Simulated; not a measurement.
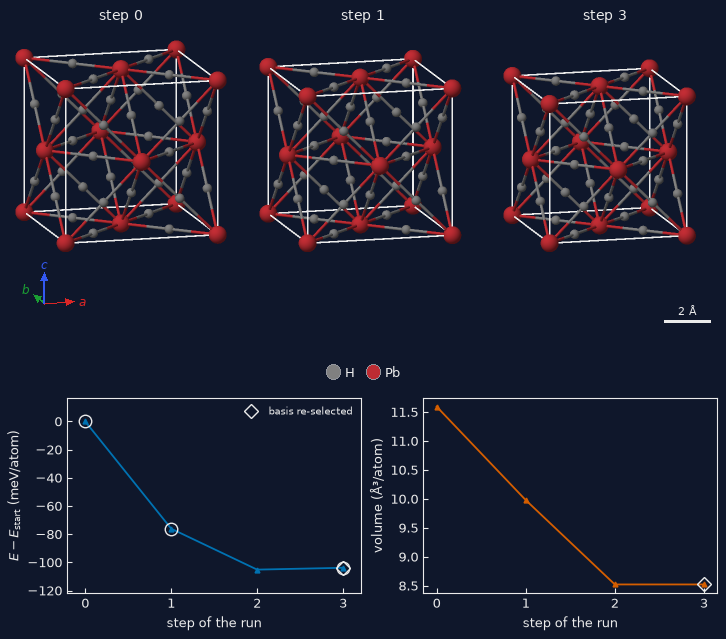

Frames of a relaxation of crystalline H6Pb (a generated structure, set up in Fm-3m) (coarse preliminary run), marked on the history of the run. Style: ball-and-stick. Shown: the conventional cell (4 times the calculation's cell), slightly off an axis. Lengths and directions refer to the drawn axes.

All numbers below come from DFT PBE, scalar-relativistic, plane waves, PAW. (plane-wave cutoff 420 eV; k-point mesh 4 × 4 × 4; occupations gaussian; smearing width 0.1 eV; no spin polarisation; cell and atoms relaxed; force threshold 0.04 eV/Å; at most 70 steps)

What happens along the run?

Answer. No atom moves by more than 0.005 Å relative to the cell. Cell: a = b = c 6.873 → 6.203 Å (−9.7 %). Volume −26.5 %. Some distances before and after: H–Pb 2.430 → 2.193 Å. The space group stays Fm-3m (No. 225). Over 2 accepted moves (3 points after the start) the energy falls by 104 meV per atom. All forces vanish by symmetry, so only the cell relaxes. The pressure goes from −8.45 to 0.04 GPa. At 1 point the geometry stayed and the basis and grid were re-selected for the new cell (energy shift of 1.3 meV per atom at most each time). The run took 5.1 s on 1 thread of Intel(R) Xeon(R) Platinum 8259CL CPU @ 2.50GHz (Skylake/Cascade Lake) (shared host), peak memory 0.38 GiB. Energy changes below include the shifts from bases selected anew. From step 0 to 1: volume −13.9 %, energy −76.1 meV per atom. From step 1 to 3: volume −14.6 %, energy −27.7 meV per atom.

```json
{"step": "0", "E − E(0), meV/atom": "0.00", "pressure, GPa": "-8.45", "volume, Å³/atom": "11.594", "note": ""}
{"step": "1", "E − E(0), meV/atom": "-76.06", "pressure, GPa": "-5.74", "volume, Å³/atom": "9.980", "note": ""}
{"step": "2", "E − E(0), meV/atom": "-105.10", "pressure, GPa": "0.16", "volume, Å³/atom": "8.523", "note": ""}
{"step": "3", "E − E(0), meV/atom": "-103.80", "pressure, GPa": "0.04", "volume, Å³/atom": "8.523", "note": "same geometry, new basis"}
```
